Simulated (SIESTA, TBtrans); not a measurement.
# Green-function transport: two Ir(111) faces with their outer planes 2.6 Å apart, first of a series, part 2 of 4

Aim: the trend of the conductance over a series that starts from two Ir(111) faces with their outer planes 2.6 Å apart. The current runs along the third cell vector; the first and last atoms are layers of the leads.

SIESTA 5.4.2 and TBtrans 5.4.2; PBE, numerical atomic orbitals (DZP), PseudoDojo norm-conserving files converted to PSML; Green functions with half-infinite leads (the session's first sound run).

So far. Step 2 (Bulk run of the lead): SIESTA lists orbital radii in bohr. The longest on the lead's atoms, 5.96 bohr, is 3.15 Å, so two such orbitals overlap up to 6.31 Å; the nearest atoms of layers two apart are 9.08 Å apart. The projectors of the pseudopotentials let the Hamiltonian reach a little farther than the overlap. Step 3 (The junction at zero bias, case gap 2.6 Å): This run is periodic; the leads' self-energies come in only at the next step.

## (4) Transmission at zero bias, case gap 2.6 Å

This step: PBE, numerical atomic orbitals (DZP), PseudoDojo norm-conserving files converted to PSML; Hamiltonian of the periodic cell between leads' self-energies (TBtrans 5.4.2).

T(E) comes from the Green function of the saved Hamiltonian with both leads attached, energy by energy.

TBT.fdf reads:

```
TS.Voltage 0 eV
TBT.HS DEV.TSHS
%block TBT.k
  18 0 0 0.0
  0 18 0 0.0
  0 0 1 0.0
%endblock TBT.k
%block TBT.Contour.line
  from -1.02 eV to 1.02 eV
  delta 0.04 eV
  method mid-rule
%endblock TBT.Contour.line
TBT.T.Bulk true
TBT.DOS.Gf true
TBT.T.Eig 0
TBT.Elecs.Eta 0.0001 eV
%include DEV.fdf
```

Started as:

```sh
$ OMP_NUM_THREADS=1 mpirun -n 4 tbtrans TBT.fdf > s0.tbt0.out
```

Log:

```text
[set-up: chosen lines alone; mixer, timer, moment and ruler lines and repeats of a warning are left out throughout]
                           *  WELCOME TO TBtrans  *
reinit: Reading from file TBT.fdf
reinit: System Label: DEV
tbt: Number of transport k-points = 164
tbt: Electronic temperature (reference)             =  300.0000 K
tbt: No applied bias
tbt:           >> Electrodes <<
tbt: >> Left
tbt:   Chemical shift                               =    0.000000 eV
tbt:   Electronic temperature                       =  300.000000 K
tbt:   Electrode self-energy imaginary Eta          =  0.1000E-03 eV
tbt: >> Right
tbt:   Chemical shift                               =    0.000000 eV
tbt:   Electronic temperature                       =  300.000000 K
tbt:   Electrode self-energy imaginary Eta          =  0.1000E-03 eV
ts:              >> TBtrans contour <<
 Left principal cell is perfect!
 Right principal cell is perfect!
Region (6): [A]-device
  [ 4 -- 9 ]
  [ 1 -- 3 ]
  [ 4 -- 5 ]
  [ 10 -- 12 ]
  [ 8 -- 9 ]
Region (4): [TRI] device region
tbt: [memory] sum of electrode and sparse: 6.835 MB
tbt: Estimated file size of DEV.TBT.nc: 7.380 MB
[...]
Currents (ensure entire Fermi function window):
Left -> Right, V [V] / I [A]:  0.00000     V /  0.00000     A
Left -> Right, V [V] / P [W]:  0.00000     V /  0.00000     W
```

The job ended after 90 s (4 MPI ranks of Arm Neoverse N1, shared host; peak memory 0.19 GiB).

Numbers from this step:

```yaml
transmission_at_the_fermi_level: 1.358
open_channels_of_the_lead: 1.690
conductance: 1.341 G₀
conductance_per_area: 1.60e15 S/m²
thermopower: -5.562 μV/K
```

One spin. Table of transmission by energy, zero at the Fermi level:

```
energy (eV)  transmission
     -1.000          1.11
     -0.880          1.14
     -0.760          1.15
     -0.640          1.21
     -0.520          1.23
     -0.400          1.25
     -0.280          1.22
     -0.160          1.21
     -0.040          1.29
      0.000          1.36
      0.040          1.39
      0.160          1.45
      0.280          1.43
      0.400          1.47
      0.480          1.51
      0.520          1.50
      0.640          1.49
      0.760          1.36
      0.880          1.15
      1.000         0.942
```

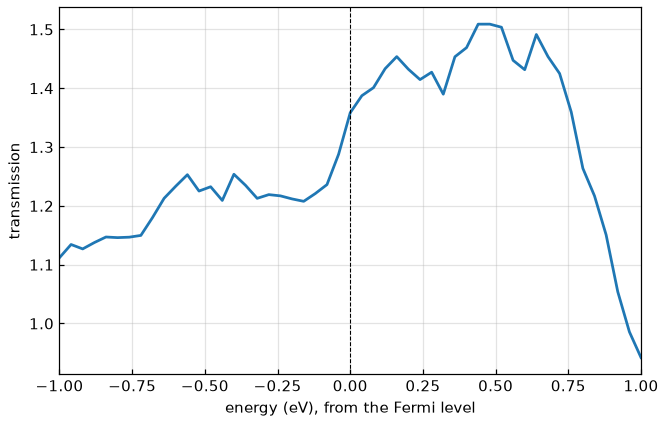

Transmission, plotted against energy.

At the mean Fermi level; k in fractions of b1, b2. Transmission by k, the first 40 of 164 rows:

```
      k1         k2    weight       t
 -0.4444   2.27e-17  0.006173   1.755
 -0.3889   4.51e-18  0.006173   0.705
 -0.3333   2.59e-17  0.006173   1.745
 -0.2778   2.74e-17  0.006173   1.575
 -0.2222   1.14e-17  0.006173   1.658
 -0.1667   1.29e-17  0.006173   1.658
 -0.1111   5.68e-18  0.006173   1.626
-0.05556   2.84e-18  0.006173   1.555
       0          0  0.003086   1.464
     0.5  -1.35e-18  0.003086   1.754
 -0.4444    0.05556  0.006173   1.745
 -0.3889    0.05556  0.006173  0.8162
 -0.3333    0.05556  0.006173   1.748
 -0.2778    0.05556  0.006173   1.846
 -0.2222    0.05556  0.006173   1.615
 -0.1667    0.05556  0.006173   1.646
 -0.1111    0.05556  0.006173   1.635
-0.05556    0.05556  0.006173   1.607
       0    0.05556  0.006173   1.555
 0.05556    0.05556  0.006173   1.555
  0.1111    0.05556  0.006173   1.607
  0.1667    0.05556  0.006173   1.635
  0.2222    0.05556  0.006173   1.646
  0.2778    0.05556  0.006173   1.615
  0.3333    0.05556  0.006173   1.845
  0.3889    0.05556  0.006173   1.749
  0.4444    0.05556  0.006173  0.8162
     0.5    0.05556  0.006173   1.745
 -0.4444     0.1111  0.006173  0.8841
 -0.3889     0.1111  0.006173   1.292
 -0.3333     0.1111  0.006173   1.752
 -0.2778     0.1111  0.006173   1.225
 -0.2222     0.1111  0.006173   1.706
 -0.1667     0.1111  0.006173   1.611
 -0.1111     0.1111  0.006173   1.627
-0.05556     0.1111  0.006173   1.635
       0     0.1111  0.006173   1.626
 0.05556     0.1111  0.006173   1.607
  0.1111     0.1111  0.006173   1.626
  0.1667     0.1111  0.006173   1.635
```

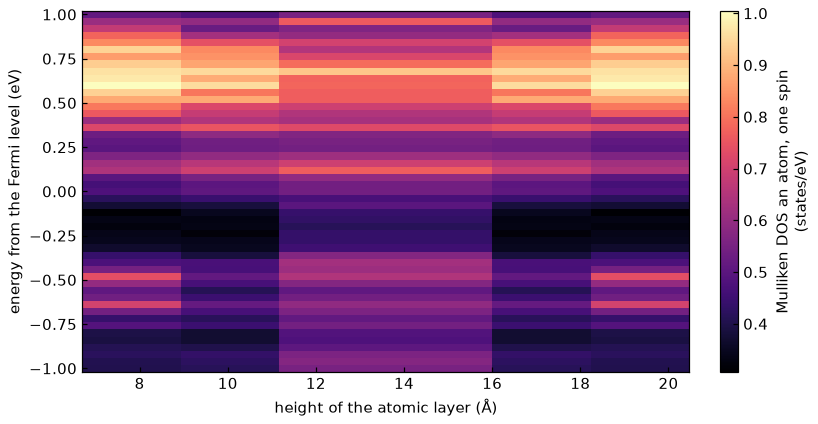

Mulliken DOS an atom, one spin over height of the atomic layer and energy from the Fermi level.

One spin. The open channels of the lead by energy, zero at the Fermi level:

```
energy (eV)  open channels of the lead
     -1.000                       1.54
     -0.920                       1.48
     -0.800                       1.50
     -0.720                       1.54
     -0.600                       1.63
     -0.520                       1.63
     -0.400                       1.56
     -0.320                       1.47
     -0.200                       1.45
     -0.120                       1.45
      0.000                       1.69
      0.120                       1.75
      0.200                       1.78
      0.320                       1.71
      0.400                       1.86
      0.480                       1.99
      0.600                       1.97
      0.720                       1.91
      0.800                       1.75
      0.880                       1.56
      1.000                       1.16
```

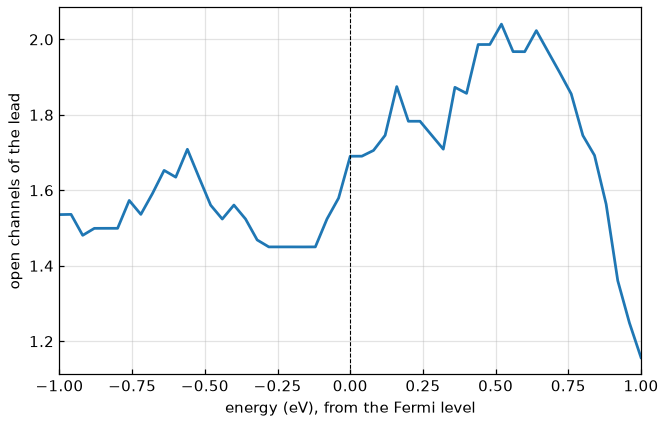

Open channels of the lead against energy.

The density of states, device has structure finer than the step of the table below, so its rows give means over 0.1 eV, whole bins alone (the curve runs from -1 to 1 eV). Peaks (eV: height): -0.64: 3.63, -0.48: 3.80, 0.12: 4.21, 0.36: 4.39, 0.68: 5.67.

One spin; device region. Table of density of states, device by energy, zero at the Fermi level; means over each step:

```
energy (eV)  density of states, device (states/eV)
       -0.9                                   2.70
       -0.8                                   2.63
       -0.7                                   3.05
       -0.6                                   3.16
       -0.5                                   3.39
       -0.4                                   3.07
       -0.3                                   2.35
       -0.2                                   2.17
       -0.1                                   2.37
        0.0                                   2.93
        0.1                                   3.67
        0.2                                   3.56
        0.3                                   3.43
        0.4                                   4.04
        0.5                                   4.70
        0.6                                   5.32
        0.7                                   5.31
        0.8                                   4.75
        0.9                                   3.91
```

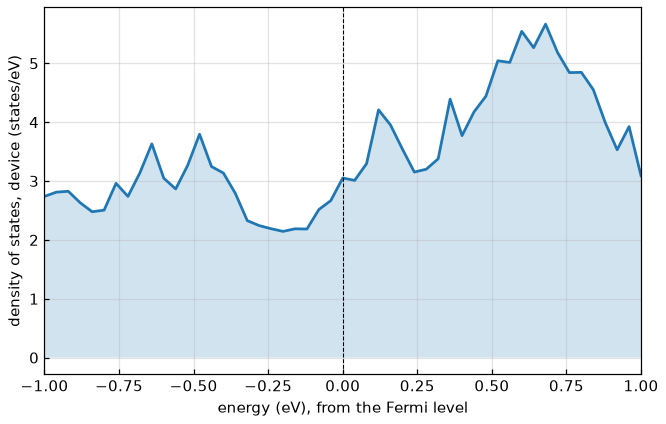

Density of states, device, plotted against energy.

The conductance is 1.34 G0. By hand: With G0 = 2e²/h = 77.48 µS, G = 1.34 × 77.48 µS = 104 µS, a resistance of 9.62 kΩ a cell. Mott's formula S = −(π²k²T/3e) d ln T/dE has the factor 7.33 µV/K × eV at 300 K; T(−0.05 eV) = 1.275 and T(+0.05 eV) = 1.391 give a slope of 0.870 per eV and S ≈ -6.38 µV/K, against -5.56 from the full integral. Per area that is a resistance of 6.2e-4 Ω µm², or 0.117 fΩ m² once the contact resistance of the lead's 1.650 channels (thermal mean) is taken off.

## (5) The junction at zero bias, case gap 3.1 Å

This step: PBE, numerical atomic orbitals (DZP), PseudoDojo norm-conserving files converted to PSML; periodic run of the junction (SIESTA 5.4.2).

Changed here: gap 3.1 Å.

DEV.fdf reads:

```
SystemLabel DEV
NumberOfAtoms 12
NumberOfSpecies 1
%block ChemicalSpeciesLabel
  1 77 Ir
%endblock ChemicalSpeciesLabel
LatticeConstant 1.0 Ang
%block LatticeVectors
  2.736503 0.000000 0.000000
  1.368252 2.369881 0.000000
  0.000000 0.000000 27.677801
%endblock LatticeVectors
AtomicCoordinatesFormat Ang
%block AtomicCoordinatesAndAtomicSpecies
  0.000000 0.000000 1.117173 1
  1.368252 0.789960 3.351518 1
  2.736503 1.579921 5.585864 1
  0.000000 0.000000 7.820209 1
  1.368252 0.789960 10.054555 1
  2.736503 1.579921 12.288900 1
  0.000000 0.000000 15.388900 1
  1.368252 0.789960 17.623246 1
  2.736503 1.579921 19.857592 1
  0.000000 0.000000 22.091937 1
  1.368252 0.789960 24.326283 1
  2.736503 1.579921 26.560628 1
%endblock AtomicCoordinatesAndAtomicSpecies
XC.Functional GGA
XC.Authors PBE
PAO.BasisSize DZP
PAO.EnergyShift 0.01 Ry
PAO.SplitNorm 0.15
Mesh.Cutoff 300 Ry
ElectronicTemperature 300 K
Spin non-polarized
MaxSCFIterations 200
SCF.MustConverge true
SCF.DM.Tolerance 0.0001
SCF.H.Tolerance 0.001 eV
SCF.Mixer.Method Pulay
SCF.Mixer.Weight 0.05
SCF.Mixer.History 10
WriteMullikenPop 1
%block kgrid.MonkhorstPack
  10 0 0 0.0
  0 10 0 0.0
  0 0 2 0.0
%endblock kgrid.MonkhorstPack
%block TS.Elecs
  Left
  Right
%endblock TS.Elecs
%block TS.Elec.Left
  HS ELEC.TSHS
  DM-init bulk
  chemical-potential Left
  semi-inf-direction -A3
  electrode-position 1
  bulk true
  Eta 0.0001 eV
  Out-of-core true
  tbt.Out-of-core false
%endblock TS.Elec.Left
%block TS.Elec.Right
  HS ELEC.TSHS
  DM-init bulk
  chemical-potential Right
  semi-inf-direction +A3
  electrode-position end -1
  bulk true
  Eta 0.0001 eV
  Out-of-core true
  tbt.Out-of-core false
%endblock TS.Elec.Right
%block TS.ChemPots
  Left
  Right
%endblock TS.ChemPots
%block TS.ChemPot.Left
  mu V/2
  contour.eq
    begin
      C-Left
      T-Left
    end
%endblock TS.ChemPot.Left
%block TS.Contour.C-Left
  part circle
  from -120.0 eV + V/2 to -10 kT + V/2
  points 40
  method g-legendre
%endblock TS.Contour.C-Left
%block TS.Contour.T-Left
  part tail
  from prev to inf
  points 10
  method g-fermi
%endblock TS.Contour.T-Left
%block TS.ChemPot.Right
  mu -V/2
  contour.eq
    begin
      C-Right
      T-Right
    end
%endblock TS.ChemPot.Right
%block TS.Contour.C-Right
  part circle
  from -120.0 eV - V/2 to -10 kT - V/2
  points 40
  method g-legendre
%endblock TS.Contour.C-Right
%block TS.Contour.T-Right
  part tail
  from prev to inf
  points 10
  method g-fermi
%endblock TS.Contour.T-Right
TS.Elecs.Neglect.Principal true
TS.Contours.Eq.Pole 2.5 eV
%block TS.Contours.nEq
  neq
%endblock TS.Contours.nEq
%block TS.Contour.nEq.neq
  part line
  from -|V|/2 - 5 kT to |V|/2 + 5 kT
  delta 0.02 eV
  method mid-rule
%endblock TS.Contour.nEq.neq
Diag.ParallelOverK true
SaveElectrostaticPotential true
DM.UseSaveDM true
SolutionMethod diagon
TS.HS.Save true
```

Started as:

```sh
$ OMP_NUM_THREADS=1 mpirun -n 4 siesta DEV.fdf > s1.scf0.out
```

Log:

```text
[...]
initatomlists: Number of atoms, orbitals, and projectors:     12   228   384
siesta: k-grid: Number of k-points = 116
Attempting to read DM from file... Failed...
InitMesh: MESH = 30 x 30 x 300 = 270000
[...]
iscf     Eharris(eV)        E_KS(eV)     FreeEng(eV)     dDmax    Ef(eV) dHmax(eV)
[...]
scf:   24   -37588.001101   -37588.001102   -37588.022763  0.000083 -1.482176  0.001617
   scf:   25   -37588.001103   -37588.001102   -37588.022763  0.000063 -1.482322  0.001174
   scf:   26   -37588.001104   -37588.001103   -37588.022763  0.000020 -1.482375  0.001066
   scf:   27   -37588.001106   -37588.001105   -37588.022763  0.000043 -1.482507  0.000853
[...]
SCF Convergence by DM+H criterion
max |DM_out - DM_in|         :     0.0000429246
max |H_out - H_in|      (eV) :     0.0008526533
SCF cycle converged after 27 iterations
siesta:         Total =  -37588.001105
siesta:         Fermi =      -1.482507
Job completed
```

Run time: 1.8 min. Hardware: 4 MPI ranks; peak memory 0.87 GiB.

The potential energy less E_F, planar mean oscillates, so the rows of the table below give means over windows of 2.21 Å about each position, cut where the curve ends. Its maxima inside the range that stand out by 2 % of the span (Å: eV): 2.2: -1.72, 4.4: -1.76, 6.7: -1.74, 8.9: -1.72, 11.2: -1.58, 13.8: 3.88, 16.5: -1.58, 18.7: -1.72, 20.9: -1.74, 23.2: -1.76, 25.5: -1.72. Its minima: 1.1: -39.4, 3.3: -39.3, 5.6: -39.2, 7.8: -39.3, 10.1: -39.4, 12.3: -39.0, 15.4: -39.0, 17.6: -39.4, 19.8: -39.3, 22.1: -39.2, 24.4: -39.3, 26.6: -39.4.

Electrostatic, planar mean. The potential energy less E_F, planar mean by z; means over each step:

```
z (Å)  potential energy less E_F, planar mean (eV)
 1.10                                        -17.7
 3.31                                        -17.7
 5.53                                        -17.7
 7.73                                        -17.6
 9.95                                        -17.7
12.16                                        -17.1
14.37                                        -8.37
16.57                                        -17.1
18.79                                        -17.3
21.00                                        -17.2
23.21                                        -17.3
25.41                                        -17.3
```

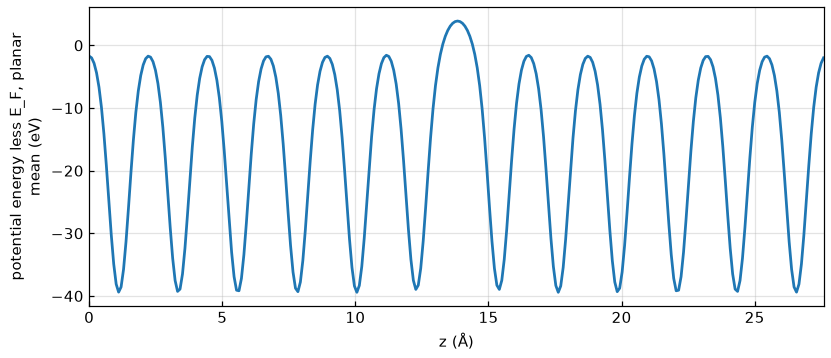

Potential energy less E_F, planar mean, plotted against z.

Counted from each run's Fermi level, the end layer's on-site energies lie 0.0081 eV from those of the bulk electrode, a small step on average.

## (6) Transmission at zero bias, case gap 3.1 Å

This step: PBE, numerical atomic orbitals (DZP), PseudoDojo norm-conserving files converted to PSML; Hamiltonian of the periodic cell between leads' self-energies (TBtrans 5.4.2).

TBT.fdf is that of step 4.

Started as:

```sh
$ OMP_NUM_THREADS=1 mpirun -n 4 tbtrans TBT.fdf > s1.tbt0.out
```

Log:

```text
[set-up: chosen lines alone; mixer, timer, moment and ruler lines and repeats of a warning are left out throughout]
                           *  WELCOME TO TBtrans  *
reinit: Reading from file TBT.fdf
reinit: System Label: DEV
tbt: Number of transport k-points = 164
tbt: Electronic temperature (reference)             =  300.0000 K
tbt: No applied bias
tbt:           >> Electrodes <<
tbt: >> Left
tbt:   Chemical shift                               =    0.000000 eV
tbt:   Electronic temperature                       =  300.000000 K
[...]
tbt:   Chemical shift                               =    0.000000 eV
tbt:   Electronic temperature                       =  300.000000 K
tbt:   Electrode self-energy imaginary Eta          =  0.1000E-03 eV
ts:              >> TBtrans contour <<
 Left principal cell is perfect!
 Right principal cell is perfect!
Region (6): [A]-device
  [ 4 -- 9 ]
  [ 1 -- 3 ]
  [ 4 -- 5 ]
  [ 10 -- 12 ]
  [ 8 -- 9 ]
Region (4): [TRI] device region
tbt: [memory] sum of electrode and sparse: 6.765 MB
tbt: Estimated file size of DEV.TBT.nc: 7.380 MB
[...]
Currents (ensure entire Fermi function window):
Left -> Right, V [V] / I [A]:  0.00000     V /  0.00000     A
Left -> Right, V [V] / P [W]:  0.00000     V /  0.00000     W
```

It took 90 s on 4 MPI ranks; peak memory 0.2 GiB.

One spin. Transmission against energy, zero at the Fermi level:

```
energy (eV)  transmission
     -1.000         0.554
     -0.840         0.682
     -0.680         0.765
     -0.520         0.818
     -0.440         0.878
     -0.400         0.870
     -0.240         0.799
     -0.080         0.872
      0.000         0.949
      0.080         0.982
      0.160          1.03
      0.240         0.941
      0.400         0.906
      0.520         0.945
      0.680         0.878
      0.840         0.772
      1.000         0.620
```

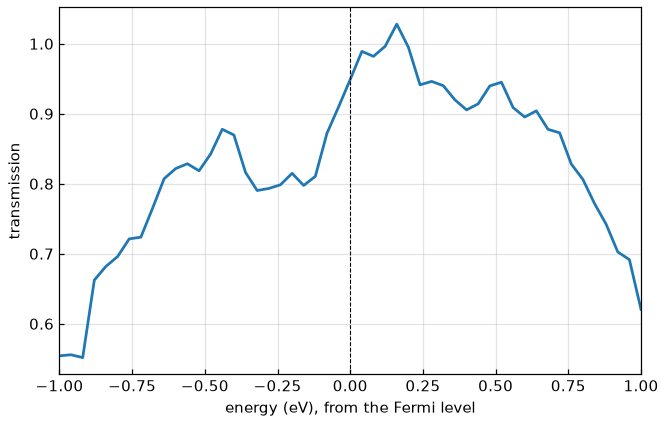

Transmission against energy.

The conductance is 0.944 G0, 30 % under that of the case gap 2.6 Å. Per area that is a resistance of 8.9e-4 Ω µm², or 0.380 fΩ m² once the contact resistance of the lead's 1.650 channels (thermal mean) is taken off.

## (7) The junction at zero bias, case gap 3.6 Å

This step: PBE, numerical atomic orbitals (DZP), PseudoDojo norm-conserving files converted to PSML; periodic run of the junction (SIESTA 5.4.2).

Changed here: gap 3.6 Å.

Edit DEV.fdf of step 5 so:

```diff
@@ -10,3 +10,3 @@
   1.368252 2.369881 0.000000
-  0.000000 0.000000 27.677801
+  0.000000 0.000000 28.177801
 %endblock LatticeVectors
@@ -20,8 +20,8 @@
   2.736503 1.579921 12.288900 1
-  0.000000 0.000000 15.388900 1
-  1.368252 0.789960 17.623246 1
-  2.736503 1.579921 19.857592 1
-  0.000000 0.000000 22.091937 1
-  1.368252 0.789960 24.326283 1
-  2.736503 1.579921 26.560628 1
+  0.000000 0.000000 15.888900 1
+  1.368252 0.789960 18.123246 1
+  2.736503 1.579921 20.357592 1
+  0.000000 0.000000 22.591937 1
+  1.368252 0.789960 24.826283 1
+  2.736503 1.579921 27.060628 1
 %endblock AtomicCoordinatesAndAtomicSpecies
```

Started as:

```sh
$ OMP_NUM_THREADS=1 mpirun -n 4 siesta DEV.fdf > s2.scf0.out
```

Log:

```text
[...]
initatomlists: Number of atoms, orbitals, and projectors:     12   228   384
siesta: k-grid: Number of k-points = 116
Attempting to read DM from file... Failed...
InitMesh: MESH = 30 x 30 x 300 = 270000
[...]
iscf     Eharris(eV)        E_KS(eV)     FreeEng(eV)     dDmax    Ef(eV) dHmax(eV)
[...]
scf:   30   -37587.440390   -37587.440390   -37587.462128  0.000042 -1.547407  0.001111
   scf:   31   -37587.440390   -37587.440390   -37587.462128  0.000015 -1.547437  0.001913
   scf:   32   -37587.440392   -37587.440391   -37587.462128  0.000022 -1.547463  0.001101
   scf:   33   -37587.440390   -37587.440391   -37587.462128  0.000032 -1.547523  0.000738
[...]
SCF Convergence by DM+H criterion
max |DM_out - DM_in|         :     0.0000319503
max |H_out - H_in|      (eV) :     0.0007379688
SCF cycle converged after 33 iterations
siesta:         Total =  -37587.440391
siesta:         Fermi =      -1.547523
Job completed
```

Wall time 2.2 min (4 MPI ranks); peak memory 0.86 GiB.

The potential energy less E_F, planar mean oscillates, so the rows of the table below give means over windows of 2.25 Å about each position, cut where the curve ends. Its maxima inside the range that stand out by 2 % of the span (Å: eV): 2.3: -1.73, 4.5: -1.76, 6.7: -1.75, 8.9: -1.73, 11.2: -1.53, 14.1: 4.74, 17.0: -1.53, 19.3: -1.73, 21.5: -1.75, 23.7: -1.76, 25.9: -1.73. Its minima: 1.1: -39.4, 3.4: -39.3, 5.5: -39.2, 7.8: -39.3, 10.1: -39.4, 12.3: -38.9, 15.9: -38.9, 18.1: -39.4, 20.4: -39.3, 22.6: -39.2, 24.8: -39.3, 27.1: -39.4.

Electrostatic, planar mean. Potential energy less E_F, planar mean against z; means over each step:

```
z (Å)  potential energy less E_F, planar mean (eV)
 1.12                                        -17.4
 3.38                                        -17.4
 5.62                                        -17.4
 7.88                                        -17.4
10.12                                        -17.4
12.38                                        -16.5
14.62                                        -3.54
16.88                                        -17.4
19.12                                        -17.7
21.38                                        -17.6
23.62                                        -17.6
25.88                                        -17.6
```

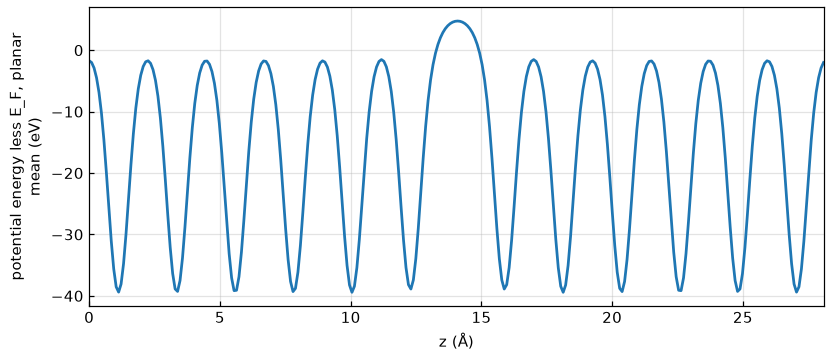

Potential energy less E_F, planar mean, plotted against z.

Counted from each run's Fermi level, the end layer's on-site energies lie 0.011 eV from those of the bulk electrode, a small step on average.

(Part 2 of 4 ends here.)

[Logs are printed without paths, hosts, clocks, repeated set-up lines and the standing remarks that a program may print on its own settings, such as how far it seeks lower states.]

[Hosts, paths, dates, database ids (printed as entryN), source tags and the programs' standing remarks are cut or masked in the printed files.]

[The hand estimate by Mott's formula is printed only where it lies within 25 % of the full integral.]
